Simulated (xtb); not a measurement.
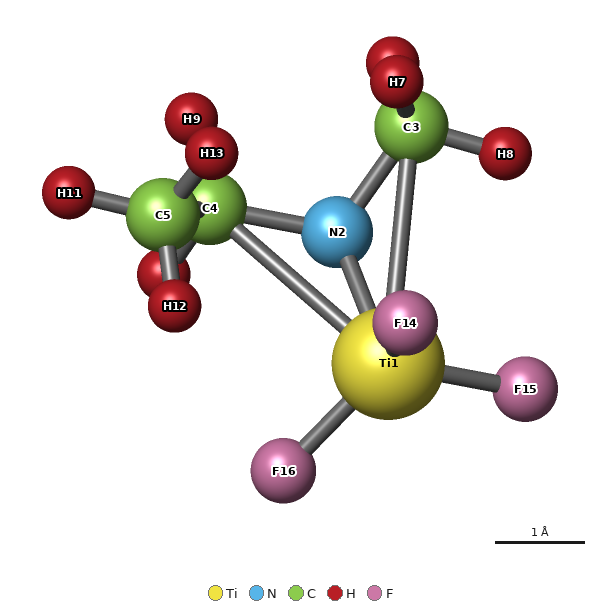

*The structure as given in the input (ball-and-stick view, seen at a tilt; atoms are numbered from 1 in the order of the input). Sticks mark near contacts.*

**C3H8F3NTi: frequency calculation (part 1 of 2)**

The run: frequency calculation of C3H8F3NTi (Ti(NMeEt)F3). Method and program: GFN2-xTB (xtb 6.7.1 later snapshot).

The geometry was optimised with GFN2-xTB.

### Input (struc.xyz)
```
16

Ti    -0.04387     0.33076    -1.77198
N     -0.50502     0.62301    -0.02972
C      0.29413     1.62183     0.66559
C     -0.79459    -0.56274     0.76277
C      0.29130    -1.63934     0.58285
H     -0.23068     1.97293     1.56457
H      1.27659     1.22317     0.97117
H      0.44872     2.47818    -0.00294
H     -0.87325    -0.29119     1.82475
H     -1.76301    -0.96821     0.43389
H      0.08548    -2.49752     1.21920
H      0.31172    -1.97089    -0.46378
H      1.26964    -1.23339     0.84685
F      1.63367    -0.05714    -1.80288
F     -0.29801     1.87326    -2.48358
F     -1.10283    -0.90272    -2.31676
```

### File detailed.inp
```
$symmetry
   desy=0.05
$end
```

Machine: 1 thread of Arm Neoverse N1, 16 GiB of memory available, shared host.

Launch command:
```bash
xtb struc.xyz --gfn 2 -c 0 -I detailed.inp --hess > xtb.out 2> xtb.err
```

### Output
```
* xtb version 6.7.1
   ID    Z sym.   atoms
    1   22 Ti     1
    2    7 N      2
    3    6 C      3-5
    4    1 H      6-13
    5    9 F      14-16

           -------------------------------------------------
          |                Calculation Setup                |
           -------------------------------------------------

          program call               : xtb struc.xyz --gfn 2 -c 0 -I detailed.inp --hess
          coordinate file            : struc.xyz
          omp threads                :                     1

molecular fragmentation (1/2 indicates fragments):
1111111212111112
# atoms in fragment 1/2:    13     3
 fragment masses (1/2) :      141.95       21.01
CMA distance (Bohr)    :   3.681
constraining FC (au)   :  0.0500

           -------------------------------------------------
          |                 G F N 2 - x T B                 |
           -------------------------------------------------

      * Hamiltonian:
        H0-scaling (s, p, d)           1.850000    2.230000    2.230000
        zeta-weighting                 0.500000
      * Dispersion:
        s8                             2.700000
        a1                             0.520000
        a2                             5.000000
        s9                             5.000000
      * Repulsion:
        kExp                           1.500000    1.000000
        rExp                           1.000000
      * Coulomb:
        alpha                          2.000000
        third order                    shell-resolved
        anisotropic                    true
        a3                             3.000000
        a5                             4.000000
        cn-shift                       1.200000
        cn-exp                         4.000000
        max-rad                        5.000000

          ...................................................
          :                      SETUP                      :
          :.................................................:
          :  # basis functions                  46          :
          :  # atomic orbitals                  45          :
          :  # shells                           25          :
          :  # electrons                        50          :
          :  max. iterations                   250          :
          :  Hamiltonian                  GFN2-xTB          :
          :  restarted?                      false          :
          :  GBSA solvation                  false          :
          :  PC potential                    false          :
          :  electronic temp.          300.0000000     K    :
          :  accuracy                    1.0000000          :
          :  -> integral cutoff          0.2500000E+02      :
          :  -> integral neglect         0.1000000E-07      :
          :  -> SCF convergence          0.1000000E-05 Eh   :
          :  -> wf. convergence          0.1000000E-03 e    :
          :  Broyden damping             0.4000000          :
          :  net charge                          0          :
          :  unpaired electrons                  0          :
          ...................................................

 iter      E             dE          RMSdq      gap      omega  full diag
   1    -29.6464485 -0.296464E+02  0.723E+00    1.41       0.0  T
   2    -29.7444109 -0.979624E-01  0.396E+00    3.80       1.0  T
   3    -29.7679159 -0.235051E-01  0.198E+00    2.70       1.0  T
   4    -29.7610466  0.686933E-02  0.199E+00    1.86       1.0  T
   5    -29.7689650 -0.791843E-02  0.300E-01    2.49       1.0  T
   6    -29.7695439 -0.578891E-03  0.724E-02    2.38       1.0  T
   7    -29.7695612 -0.172765E-04  0.319E-02    2.37       1.0  T
   8    -29.7695608  0.421613E-06  0.223E-02    2.37       1.1  T
   9    -29.7695627 -0.192943E-05  0.438E-03    2.36       5.7  T
  10    -29.7695627 -0.860605E-08  0.155E-03    2.36      16.1  T
  11    -29.7695627 -0.479904E-09  0.571E-04    2.36      43.8  T
  12    -29.7695627 -0.554436E-10  0.235E-04    2.36     106.2  T

   *** convergence criteria satisfied after 12 iterations ***

         #    Occupation            Energy/Eh            Energy/eV
      -------------------------------------------------------------
         1        2.0000           -0.8494749             -23.1154
       ...           ...                  ...                  ...
        19        2.0000           -0.4826311             -13.1331
        20        2.0000           -0.4812231             -13.0947
        21        2.0000           -0.4799514             -13.0601
        22        2.0000           -0.4750624             -12.9271
        23        2.0000           -0.4580769             -12.4649
        24        2.0000           -0.4233669             -11.5204
        25        2.0000           -0.3664348              -9.9712 (HOMO)
        26                         -0.2796510              -7.6097 (LUMO)
        27                         -0.2721619              -7.4059
        28                         -0.2238960              -6.0925
        29                         -0.2150976              -5.8531
        30                         -0.2079974              -5.6599
       ...                                ...                  ...
        45                          1.1015604              29.9750
      -------------------------------------------------------------
                  HL-Gap            0.0867837 Eh            2.3615 eV
             Fermi-level           -0.3230429 Eh           -8.7904 eV

 SCC (total)                   0 d,  0 h,  0 min,  0.015 sec
 SCC setup                      ...        0 min,  0.000 sec (  0.764%)
 Dispersion                     ...        0 min,  0.000 sec (  0.533%)
 classical contributions        ...        0 min,  0.000 sec (  0.123%)
 integral evaluation            ...        0 min,  0.002 sec ( 12.415%)
 iterations                     ...        0 min,  0.008 sec ( 55.308%)
 molecular gradient             ...        0 min,  0.005 sec ( 30.021%)
 printout                       ...        0 min,  0.000 sec (  0.733%)

         :::::::::::::::::::::::::::::::::::::::::::::::::::::
         ::                     SUMMARY                     ::
         :::::::::::::::::::::::::::::::::::::::::::::::::::::
         :: total energy             -29.557369628842 Eh    ::
         :: gradient norm              0.000040301653 Eh/a0 ::
         :: HOMO-LUMO gap              2.361505873669 eV    ::
         ::.................................................::
         :: SCC energy               -29.769526731894 Eh    ::
         :: -> isotropic ES            0.090304670936 Eh    ::
         :: -> anisotropic ES         -0.002028104347 Eh    ::
         :: -> anisotropic XC          0.006960010029 Eh    ::
         :: -> dispersion             -0.010167315610 Eh    ::
         :: repulsion energy           0.212157103052 Eh    ::
         :: add. restraining           0.000000000000 Eh    ::
         :: total charge              -0.000000000000 e     ::
         :::::::::::::::::::::::::::::::::::::::::::::::::::::

           -------------------------------------------------
          |                Numerical Hessian                |
           -------------------------------------------------
step length          :   0.00500
SCC accuracy         :   0.30000
Hessian scale factor :   1.00000
frozen atoms in %    :   0.00000    0
RMS gradient         :   0.00004
estimated CPU  time      0.02 min

writing file <hessian>, containing the non-mass-weighted Hessian matrix in atomic units (Eₕ/Bohr²).

 projected vibrational frequencies (cm⁻¹)
eigval :       -0.00    -0.00    -0.00    -0.00     0.00     0.00
eigval :       61.07    94.89   108.54   129.68   159.57   172.23
eigval :      185.33   188.07   201.97   222.00   241.74   346.32
eigval :      452.09   515.92   578.30   605.10   626.12   825.20
eigval :      923.48  1006.25  1048.78  1061.31  1079.31  1146.28
eigval :     1191.01  1255.15  1304.68  1382.38  1392.74  1447.35
eigval :     1452.97  1461.12  1465.81  1469.85  2817.73  2869.46
eigval :     2883.18  2887.91  2914.81  2916.76  2991.17  3026.69
           -------------------------------------------------
          |                Property Printout                |
           -------------------------------------------------

    * Orbital Energies and Occupations

         #    Occupation            Energy/Eh            Energy/eV
      -------------------------------------------------------------
         1        2.0000           -0.8494757             -23.1154
       ...           ...                  ...                  ...
        13        2.0000           -0.4976779             -13.5425
        14        2.0000           -0.4953758             -13.4799
        15        2.0000           -0.4927518             -13.4085
        16        2.0000           -0.4902720             -13.3410
        17        2.0000           -0.4888269             -13.3017
        18        2.0000           -0.4881115             -13.2822
        19        2.0000           -0.4826315             -13.1331
        20        2.0000           -0.4812235             -13.0948
        21        2.0000           -0.4799518             -13.0602
        22        2.0000           -0.4750618             -12.9271
        23        2.0000           -0.4580761             -12.4649
        24        2.0000           -0.4233659             -11.5204
        25        2.0000           -0.3664335              -9.9712 (HOMO)
        26                         -0.2796519              -7.6097 (LUMO)
        27                         -0.2721627              -7.4059
        28                         -0.2238968              -6.0925
        29                         -0.2150983              -5.8531
        30                         -0.2079980              -5.6599
        31                          0.0246451               0.6706
        32                          0.0839915               2.2855
        33                          0.0897648               2.4426
        34                          0.0937336               2.5506
        35                          0.1187846               3.2323
        36                          0.1325271               3.6062
       ...                                ...                  ...
        45                          1.1015597              29.9750
      -------------------------------------------------------------
                  HL-Gap            0.0867816 Eh            2.3614 eV
             Fermi-level           -0.3230427 Eh           -8.7904 eV

     #   Z          covCN         q      C6AA      α(0)
     1  22          3.234     1.156   101.405    24.589
     2   7          2.592    -0.314    28.088     7.871
     3   6          3.912    -0.044    21.302     6.560
     4   6          3.950     0.000    20.508     6.435
     5   6          3.774    -0.135    23.126     6.852
     6   1          0.923     0.066     2.132     2.284
     7   1          0.923     0.067     2.123     2.279
     8   1          0.924     0.094     1.845     2.124
     9   1          0.923     0.063     2.163     2.300
    10   1          0.923     0.080     1.984     2.203
    11   1          0.925     0.069     2.092     2.262
    12   1          0.924     0.095     1.831     2.116
    13   1          0.924     0.078     1.996     2.209
    14   9          0.664    -0.423    13.840     4.391
    15   9          0.664    -0.425    13.861     4.395
    16   9          0.664    -0.427    13.884     4.398

 Mol. C6AA /au·bohr⁶  :       2541.348219
 Mol. C8AA /au·bohr⁸  :      80683.710289
 Mol. α(0) /au        :         83.267721

Wiberg/Mayer (AO) data.
largest (>0.10) Wiberg bond orders for each atom

 ---------------------------------------------------------------------------
     #   Z sym  total        # sym  WBO       # sym  WBO       # sym  WBO
```
